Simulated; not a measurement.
# Run report: PH2, geometry relaxation

System: PH2, multiplicity 2.
Method: r2SCAN/def2-SVP, UKS.

Figures and captions count atoms from 1; the log counts them from 0 in places.

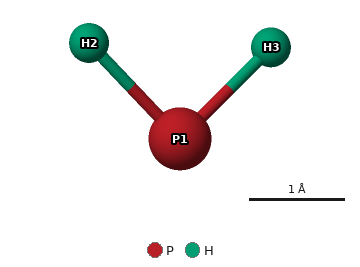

Fig. 1: The structure as given in the input (ball-and-stick view, seen at a tilt; atoms are numbered from 1 in the order of the input).

Results in brief

- outcome: converged
- total energy: −342.367847 hartree
- basis functions: 28
- largest force: 0.007 eV/Å
- ⟨S²⟩: 0.757
- SCF solution under orbital rotations: stable
- dipole moment: 0.88 D
- hardware: 1 thread of Arm Neoverse V1, 24 GiB of memory available, shared host
- wall time: 3.9 s
- peak memory: 0.1 GiB

Input file
```yaml
crystal:
  periodic: [false, false, false]
  atoms:
    - {symbol: P, position_ang: [-0.365200, 1.049100, 0.078100]}
    - {symbol: H, position_ang: [0.502800, 1.524600, -0.942900]}
    - {symbol: H, position_ang: [0.566400, 1.389600, 1.097000]}
basis:
  gaussian:
    orbitals: def2-SVP
relax: {}
magnetization:
  spin_polarized: true
  initial_magnetization: 1
hamiltonian:
  xc: {name: r2SCAN}
total_charge: 0
```

Run as:
```bash
dft run in.yaml --threads 1 --pin off --max-ram 3480MiB --events-out events.jsonl --progress --plain --runs-dir runs
```

The program's output
```
The last accepted step is kept in runs//last_step.txt (removed where the run ends without a failure and the disk answers)
Functional definition: r2SCAN
  name "r2SCAN"
  parameter k0 = 0.174
  parameter k1 = 0.065
  parameter a1 = 4.9479
  exchange = r2scan_x(k0 = k0, k1 = k1, a1 = a1)
  correlation = r2scan_c
323 factors; their error is unknown
mean field evaluation 1: about -9316.0562 eV, gradient 5.4e0 eV
mean field evaluation 2: about -9316.2574 eV, gradient 2.6e0 eV
mean field evaluation 4: about -9316.3057 eV, gradient 7.0e-2 eV
mean field evaluation 8: about -9316.3009 eV, gradient 2.1e-3 eV
mean field -9316.30089295 eV, -342.3677430005 hartree, gradient 4.2e-5 eV, S^2 0.756840; 0 other end points of the search recorded, 0 dependent functions left out
the calculation of the forces begins
reference -9316.30089951 eV, -342.3677432415 hartree; 9, 8 occupied and 19, 20 virtual orbitals, 323 factors
relax step   1: F+E_penalty+E_count = -9316.30089295 eV  Δ(F+E_penalty+E_count) = +0.000e0 eV  max|allowed force component| = 3.354e-1 eV/Å  Δτ_max = 0.0000 Å  (27 SCF iters, accepted)
these checks for a lower state are left out or cut short: starts, cluster_reference, orbital_swaps, neighbouring_geometries, increment
323 factors; their error is unknown
mean field evaluation 16: about -9316.3034 eV, gradient 2.6e-2 eV
mean field -9316.30337124 eV, -342.3678340757 hartree, gradient 8.2e-5 eV, S^2 0.756861; 0 other end points of the search recorded, 0 dependent functions left out
the calculation of the forces begins
reference -9316.30337780 eV, -342.3678343170 hartree; 9, 8 occupied and 19, 20 virtual orbitals, 323 factors
relax step   2: F+E_penalty+E_count = -9316.30337124 eV  Δ(F+E_penalty+E_count) = -2.478e-3 eV  max|allowed force component| = 8.021e-2 eV/Å  Δτ_max = 0.0100 Å  (29 SCF iters, accepted)
these checks for a lower state are left out or cut short: starts, cluster_reference, orbital_swaps, neighbouring_geometries, increment
323 factors; their error is unknown
mean field -9316.30372374 eV, -342.3678470301 hartree, gradient 8.5e-5 eV, S^2 0.756876; 0 other end points of the search recorded, 0 dependent functions left out
the calculation of the forces begins
reference -9316.30373031 eV, -342.3678472715 hartree; 9, 8 occupied and 19, 20 virtual orbitals, 323 factors
relax step   3: F+E_penalty+E_count = -9316.30372374 eV  Δ(F+E_penalty+E_count) = -3.525e-4 eV  max|allowed force component| = 7.226e-3 eV/Å  Δτ_max = 0.0059 Å  (29 SCF iters, accepted)
323 factors; their error is unknown
mean field evaluation 32: about -9316.3036 eV, gradient 8.9e-2 eV
```

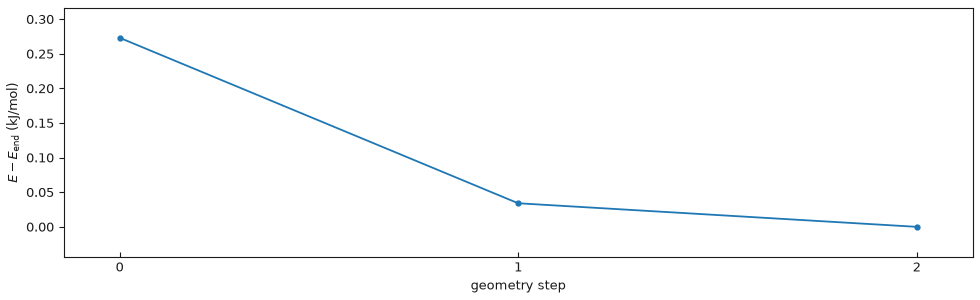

Fig. 2: Progress of the relaxation, step by step (the first geometry is step 0 here and step 1 in the log). Over 2 geometry steps the energy falls by 0.27 kJ/mol. The largest force component goes from 0.34 to 0.0072 eV/Å. P1 moves most after the best rigid fit: 0.010 Å. By element the largest moves are P 0.010 Å, H 0.005 Å. Among the contacts that change: P1–H2 1.422 → 1.433 Å. (Atoms are counted from 1 in the order of the input.)

```
mean field -9316.30372374 eV, -342.3678470301 hartree, gradient 8.5e-5 eV, S^2 0.756876; 1 other end points of the search recorded, 0 dependent functions left out
the calculation of the forces begins
reference -9316.30373031 eV, -342.3678472715 hartree; 9, 8 occupied and 19, 20 virtual orbitals, 323 factors
Total energy: -9316.30373031 eV, -342.3678472715 hartree
Atom 0 at    -0.374271     1.044987     0.078111 Å, force     0.002630     0.001192    -0.000003 eV/Å
Atom 1 at     0.507305     1.526722    -0.943890 Å, force    -0.001090    -0.001074     0.007226 eV/Å
Atom 2 at     0.570966     1.391591     1.097979 Å, force    -0.001540    -0.000118    -0.007223 eV/Å
Dipole moment:     0.166114     0.075322    -0.000194 e Å
```

Trajectory as extended XYZ (Å, eV, eV/Å), 3 frames, from step=1 to step=3
```
3
Properties=species:S:1:pos:R:3:forces:R:3 step=1 energy=-9316.30089
P    -0.3652    1.0491    0.0781   -0.3354  -0.1521   0.0004
H     0.5028    1.5246   -0.9429    0.1637   0.0845  -0.1284
H     0.5664    1.3896    1.0970    0.1717   0.0676   0.1280
3
Properties=species:S:1:pos:R:3:forces:R:3 step=2 energy=-9316.30337
P    -0.3743    1.0450    0.0781   -0.0802  -0.0364   0.0001
H     0.5075    1.5264   -0.9380    0.0380   0.0227  -0.0684
H     0.5708    1.3920    1.0921    0.0422   0.0137   0.0683
3
Properties=species:S:1:pos:R:3:forces:R:3 step=3 energy=-9316.30372
P    -0.3743    1.0450    0.0781    0.0026   0.0012   0.0000
H     0.5073    1.5267   -0.9439   -0.0011  -0.0011   0.0072
H     0.5710    1.3916    1.0980   -0.0015  -0.0001  -0.0072
```
